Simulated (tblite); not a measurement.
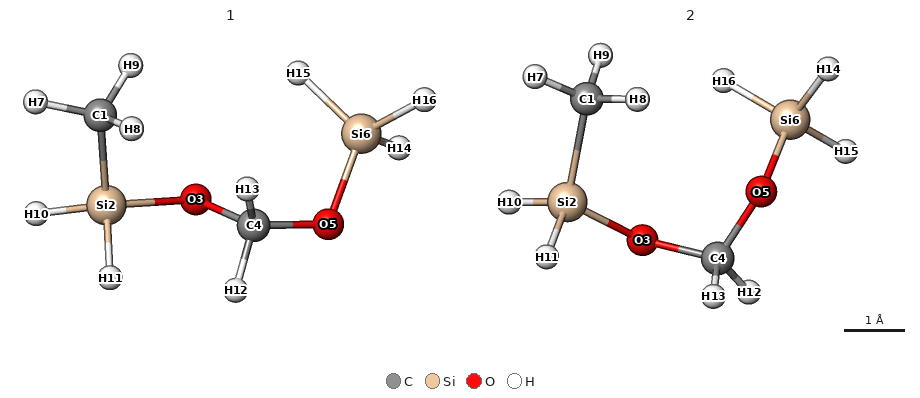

Two geometries of C2H10O2Si2, drawn at one scale. One is the start of a relaxation, the other its converged end. Style: ball-and-stick. Shown at a tilt.

Method: GFN2-xTB geometry optimisation, gas phase (tblite). 

Q: Which one is relaxed?

A: Structure 2 is the relaxed one. H16 moves most after the best rigid fit: 3.01 Å. By element the largest moves are H 3.01 Å, O 1.00 Å, Si 0.62 Å, C 0.59 Å. Among the contacts that change: Si2–O3 1.728 → 1.639 Å, O5–Si6 1.693 → 1.630 Å, C1–Si2 1.838 → 1.899 Å, Si6–H14 1.499 → 1.455 Å. Among the angles between lasting bonds that change: Si2–O3–C4 105.0° → 127.3°, O3–Si2–H10 112.9° → 97.2°, C4–O5–Si6 116.0° → 126.7°. Among other motions, groups turn about C4–O5 by about 120°, O3–C4 by about 110°, O5–Si6 by about 45°. After 295 geometry steps the energy has fallen by 104.0 kJ/mol. Cost: 2 s on 1 thread of Arm Neoverse V1 (shared host).
